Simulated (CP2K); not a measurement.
# GeHCl3 (SMILES [Cl][GeH]([Cl])[Cl]): revPBE-D3(BJ)/TZV2P-MOLOPT-PBE-GTH (core potential)

What is the vertical ionisation energy of GeHCl3 at revPBE-D3(BJ)/TZV2P-MOLOPT-PBE-GTH (core potential)? 

The calculation is run with CP2K 2026.2.

3 further runs of the same task are left out: 2 that didn't finish, 1 set aside as unsound or not needed. Runs told in other sessions of the task aren't counted.

**1. Starting point**

GeHCl3 has 5 atoms, charge 0, and is taken as a singlet. As SMILES, `[Cl][GeH]([Cl])[Cl]`. The coordinates come from a PBE0-D4/def2-TZVP relaxation.

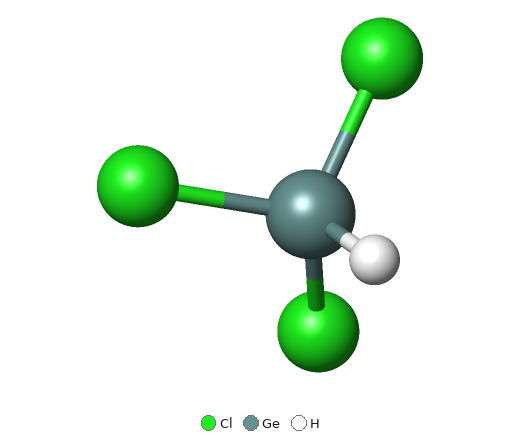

The structure, seen from a chosen angle (chlorine green, germanium teal, hydrogen white).

**2. The energy at revPBE-D3(BJ)/TZV2P-MOLOPT-PBE-GTH (core potential)**

Input file mol.inp:

```
&GLOBAL
    PROJECT mol
    RUN_TYPE ENERGY
    PRINT_LEVEL MEDIUM
&END GLOBAL

&FORCE_EVAL
    METHOD QS
    &DFT
        BASIS_SET_FILE_NAME BASIS_MOLOPT_UZH
        POTENTIAL_FILE_NAME POTENTIAL_UZH
        CHARGE 0
        MULTIPLICITY 1
        &QS
            METHOD GPW
            EPS_DEFAULT 1.0E-10
        &END QS
        # plane-wave cutoff in Ry
        &MGRID
            CUTOFF 400
            REL_CUTOFF 50
            NGRIDS 4
        &END MGRID
        # cluster boundary conditions
        &POISSON
            PERIODIC NONE
            POISSON_SOLVER MULTIPOLE
        &END POISSON
        &SCF
            SCF_GUESS ATOMIC
            EPS_SCF 1.0E-06
            MAX_SCF 150
            ADDED_MOS 3
            &DIAGONALIZATION
                ALGORITHM STANDARD
            &END DIAGONALIZATION
            &MIXING
                METHOD BROYDEN_MIXING
                ALPHA 0.3
                NBUFFER 8
            &END MIXING
        &END SCF
        &XC
            &XC_FUNCTIONAL
                &PBE
                    PARAMETRIZATION REVPBE
                &END PBE
            &END XC_FUNCTIONAL
            &VDW_POTENTIAL
                POTENTIAL_TYPE PAIR_POTENTIAL
                &PAIR_POTENTIAL
                    TYPE DFTD3(BJ)
                    PARAMETER_FILE_NAME dftd3.dat
                    REFERENCE_FUNCTIONAL revPBE
                    R_CUTOFF 15
                &END PAIR_POTENTIAL
            &END VDW_POTENTIAL
        &END XC
        &PRINT
            &MOMENTS
                PERIODIC F
                REFERENCE COM
                MAX_MOMENT 1
            &END MOMENTS
            &MO ON
                ENERGIES T
                OCCUPATION_NUMBERS T
                NDIGITS 6
                &EACH
                    QS_SCF 0
                &END EACH
                ADD_LAST NUMERIC
            &END MO
            &HIRSHFELD OFF
            &END HIRSHFELD
        &END PRINT
    &END DFT
    &SUBSYS
        &CELL
            ABC [angstrom] 9.3 10 10.4
            PERIODIC NONE
        &END CELL
        &COORD
            Cl    -1.177700    -0.012800     1.700700
            Ge     0.102400     0.090600     0.006200
            Cl     1.117900    -1.767600    -0.185300
            Cl    -1.095100     0.385600    -1.725800
            H      1.102600     1.230700     0.163000
        &END COORD
        &TOPOLOGY
            &CENTER_COORDINATES
            &END CENTER_COORDINATES
        &END TOPOLOGY
        &KIND Cl
            BASIS_SET TZV2P-MOLOPT-PBE-GTH-q7
            POTENTIAL GTH-PBE-q7
        &END KIND
        &KIND Ge
            BASIS_SET TZV2P-MOLOPT-PBE-GTH-q4
            POTENTIAL GTH-PBE-q4
        &END KIND
        &KIND H
            BASIS_SET TZV2P-MOLOPT-PBE-GTH-q1
            POTENTIAL GTH-PBE-q1
        &END KIND
    &END SUBSYS
&END FORCE_EVAL
```

On the command line:

```sh
$ OMP_NUM_THREADS=1 cp2k.psmp mol.inp > mol.out
```

The program printed:

```text
CP2K| version string:                                       CP2K version 2026.2
[...]
 GLOBAL| Method name                                                        CP2K
[...]
 GLOBAL| Run type                                                         ENERGY
[...]
 DFT| Spin restricted Kohn-Sham (RKS) calculation                            RKS
 DFT| Multiplicity                                                             1
[...]
 DFT| Charge                                                                   0
[...]
 FUNCTIONAL| PBE:
[...]
 QS| Method:                                                                 GPW
[...]
 QS| Density cutoff [a.u.]:                                                200.0
[...]
 QS| Relative density cutoff [a.u.]:                                        25.0
[...]
                             - Atoms:                                          5
[...]
                             - Spherical basis functions:                    130
[...]
 Number of electrons:                                                         26
[...]
     1 NoMix/Diag. 0.30E+00    1.1     1.10171659       -49.5434943643 -4.95E+01
[...]
    21 Broy./Diag. 0.30E+00    1.4     0.00000021       -49.6153676669 -1.11E-07
  *** SCF run converged in    21 steps ***
[...]
  Overlap energy of the core charge distribution:               0.00000086958425
  Self energy of the core charge distribution:               -110.86284170894946
  Core Hamiltonian energy:                                     25.62960908532882
  Hartree energy:                                              45.95678951908020
  Exchange-correlation energy:                                -10.32509722940383
  Dispersion energy:                                           -0.01382820251591
  Total energy:                                               -49.61536766687593
[...]
                     Mulliken Population Analysis
 #  Atom  Element  Kind  Atomic population                           Net charge
       1     Cl       1          7.315649                             -0.315649
       2     Ge       2          2.949864                              1.050136
       3     Cl       1          7.315999                             -0.315999
       4     Cl       1          7.315709                             -0.315709
       5     H        3          1.102780                             -0.102780
 # Total charge                             26.000000                  0.000000
[...]
  Dipole moment [Debye]
    X=  0.9585898E+00 Y=  0.1073886E+01 Z=  0.1471874E+00  Total=      1.4469934
 ENERGY| Total FORCE_EVAL ( QS ) energy [hartree]            -49.615367666875926
[...]
```

Run time: 29 s. Hardware: 1 thread of Arm Neoverse V1, shared host; peak memory 1.4 GiB.

**3. The doublet cation at the same level**

Input file job.inp:

```
&GLOBAL
  PROJECT_NAME job
  RUN_TYPE ENERGY
  PRINT_LEVEL MEDIUM
&END GLOBAL
&FORCE_EVAL
  METHOD Quickstep
  &DFT
    BASIS_SET_FILE_NAME BASIS_MOLOPT_UZH
    POTENTIAL_FILE_NAME POTENTIAL_UZH
    CHARGE 1
    MULTIPLICITY 2
    UKS T
    &QS
      METHOD GPW
      EPS_DEFAULT 1.0E-10
    &END QS
    &MGRID
      CUTOFF 400
      REL_CUTOFF 50
      NGRIDS 4
    &END MGRID
    &POISSON
      PERIODIC NONE
      POISSON_SOLVER MULTIPOLE
    &END POISSON
    &SCF
      SCF_GUESS ATOMIC
      EPS_SCF 1.0E-05
      MAX_SCF 40
      &OT ON
        MINIMIZER DIIS
        PRECONDITIONER FULL_ALL
      &END OT
      &OUTER_SCF
        EPS_SCF 1.0E-05
        MAX_SCF 2
      &END OUTER_SCF
    &END SCF
    &XC
      &XC_FUNCTIONAL
        &PBE
          PARAMETRIZATION REVPBE
        &END PBE
      &END XC_FUNCTIONAL
      &VDW_POTENTIAL
        POTENTIAL_TYPE PAIR_POTENTIAL
        &PAIR_POTENTIAL
          TYPE DFTD3(BJ)
          PARAMETER_FILE_NAME dftd3.dat
          REFERENCE_FUNCTIONAL revPBE
          R_CUTOFF 15
        &END PAIR_POTENTIAL
      &END VDW_POTENTIAL
    &END XC
    &PRINT
      &MOMENTS
        PERIODIC F
        REFERENCE COM
        MAX_MOMENT 1
      &END MOMENTS
      &MO_CUBES
        NLUMO 2
        NHOMO -1
        WRITE_CUBE F
      &END MO_CUBES
      &HIRSHFELD OFF
      &END HIRSHFELD
    &END PRINT
  &END DFT
  &SUBSYS
    &CELL
      ABC [angstrom] 9.3 10 10.4
      PERIODIC NONE
    &END CELL
    &COORD
      SCALED T
      Cl   0.37658065   0.52556500   0.66473558
      Ge   0.51422581   0.53590500   0.50180288
      Cl   0.62341935   0.35008500   0.48338942
      Cl   0.38546237   0.56540500   0.33526442
      H    0.62177419   0.64991500   0.51687981
    &END COORD
    &KIND Cl
      BASIS_SET TZV2P-MOLOPT-PBE-GTH-q7
      POTENTIAL GTH-PBE-q7
    &END KIND
    &KIND Ge
      BASIS_SET TZV2P-MOLOPT-PBE-GTH-q4
      POTENTIAL GTH-PBE-q4
    &END KIND
    &KIND H
      BASIS_SET TZV2P-MOLOPT-PBE-GTH-q1
      POTENTIAL GTH-PBE-q1
    &END KIND
  &END SUBSYS
&END FORCE_EVAL
```

On the command line:

```sh
$ OMP_NUM_THREADS=1 cp2k.psmp job.inp > job.out
```

The program printed:

```text
CP2K| version string:                                       CP2K version 2026.2
[...]
 GLOBAL| Method name                                                        CP2K
[...]
 GLOBAL| Run type                                                         ENERGY
[...]
 DFT| Spin unrestricted (spin-polarized) Kohn-Sham calculation               UKS
 DFT| Multiplicity                                                             2
[...]
 DFT| Charge                                                                   1
[...]
 FUNCTIONAL| PBE:
[...]
 QS| Method:                                                                 GPW
[...]
 QS| Density cutoff [a.u.]:                                                200.0
[...]
 QS| Relative density cutoff [a.u.]:                                        25.0
[...]
                             - Atoms:                                          5
[...]
                             - Spherical basis functions:                    130
[...]
 Number of electrons:                                                         13
[...]
     1 OT DIIS     0.15E+00    1.8     0.05068699       -47.7665022454 -4.78E+01
[...]
    31 OT DIIS     0.15E+00    1.9     0.00000885       -49.2203258196 -8.74E-07
  *** SCF run converged in    31 steps ***
[...]
  Overlap energy of the core charge distribution:               0.00000086958476
  Self energy of the core charge distribution:               -110.86284170894946
  Core Hamiltonian energy:                                     25.34886321095253
  Hartree energy:                                              46.29835005454738
  Exchange-correlation energy:                                 -9.99087004319847
  Dispersion energy:                                           -0.01382820257020
  Total energy:                                               -49.22032581963345
[...]
                     Mulliken Population Analysis
 #  Atom  Element  Kind  Atomic population (alpha,beta) Net charge  Spin moment
       1     Cl       1         3.674727     3.329452    -0.004178     0.345275
       2     Ge       2         1.448235     1.482791     1.068973    -0.034556
       3     Cl       1         3.674773     3.326944    -0.001717     0.347829
       4     Cl       1         3.674533     3.329514    -0.004047     0.345019
       5     H        3         0.527732     0.531299    -0.059031    -0.003567
 # Total charge and spin       13.000000    12.000000     1.000000     1.000000
[...]
  Dipole moment [Debye]
    X=  0.5501925E+00 Y=  0.5898796E+00 Z=  0.8157664E-01  Total=      0.8107555
[...]
 WARNING : did not converge in ot_eigensolver
 number of iterations          299  exceeded maximum
 current gradient / target gradient   2.3794442216240815E-005  /    1.0000000000000001E-005
[...]
 WARNING : did not converge in ot_eigensolver
 number of iterations          299  exceeded maximum
 current gradient / target gradient   1.0736897284442123E-005  /    1.0000000000000001E-005
[...]
 HOMO - LUMO gap [eV] :    0.123899
 ENERGY| Total FORCE_EVAL ( QS ) energy [hartree]            -49.220325819633452
[...]
```

It took 64 s on 1 thread of Arm Neoverse V1, shared host; peak memory 1 GiB.

**4. Summary of results**

Level: revPBE-D3(BJ)/TZV2P-MOLOPT-PBE-GTH (core potential).

```
                                          quantity          value
                      singlet GeHCl3: total energy   -49.61537 Eh
                     singlet GeHCl3: dipole moment         1.45 D
                       singlet GeHCl3: HOMO energy       -7.86 eV
                       singlet GeHCl3: LUMO energy       -2.54 eV
                     singlet GeHCl3: HOMO–LUMO gap        5.32 eV
                 singlet GeHCl3: dispersion energy  -36.31 kJ/mol
                      doublet cation: total energy   -49.22033 Eh
doublet cation: HOMO energy (highest over α and β)      -13.77 eV
 doublet cation: LUMO energy (lowest over α and β)      -13.65 eV
                 doublet cation: dispersion energy  -36.31 kJ/mol
                              doublet cation: ⟨S²⟩          0.753
vertical ionisation energy (to the doublet cation)      10.750 eV
```

In words: Removing an electron at fixed nuclei costs 10.75 eV (1037 kJ/mol). The negative HOMO energy of the first species, 7.86 eV, lies 2.89 eV below that difference.
